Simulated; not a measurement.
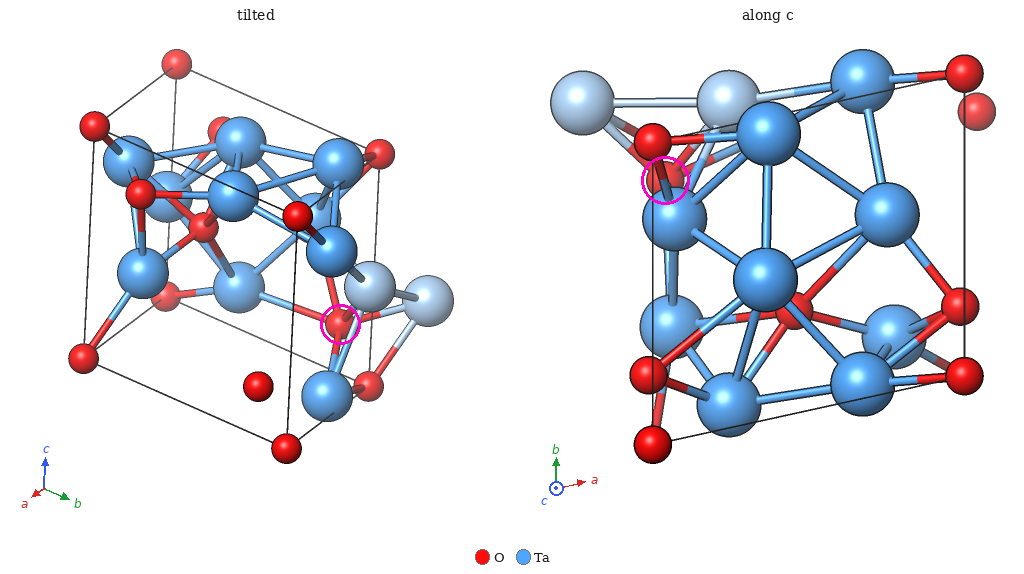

This ball-and-stick model is shown slightly off an axis and along the c axis. The simulation cell is drawn as a box. The neighbours of the ringed atom that lie outside the box are added in fainter colours.

The box has a = 6.55 Å, b = 6.37 Å, c = 5.98 Å, α = 105.42°, β = 98.58°, γ = 75.84°.

What is the formula unit?

Ta₂O. The cell holds 8 Ta, 4 O, counting shared atoms by their share.

What sits at the ringed site, and what is around it?

It is an oxygen atom, bonded to five Ta at about 2.4 to 3.1 Å.

Is there crystalline order inside this cell?

No. The atoms show no order inside the cell (space group P1); it is a periodic model of a disordered solid.

The structure is a made-up disordered cell; no relaxation was done. It was run through an electronic-structure code as a DFT input.

At this level of theory the cell isn't at rest (force components up to 4.4 eV/Å), so its distances can differ from those at equilibrium, the more so the softer the solid.

Timing: the run behind this (12 atoms in its input) needed 83 s (wall time) on 2 threads (processor not recorded). The program was a development build.
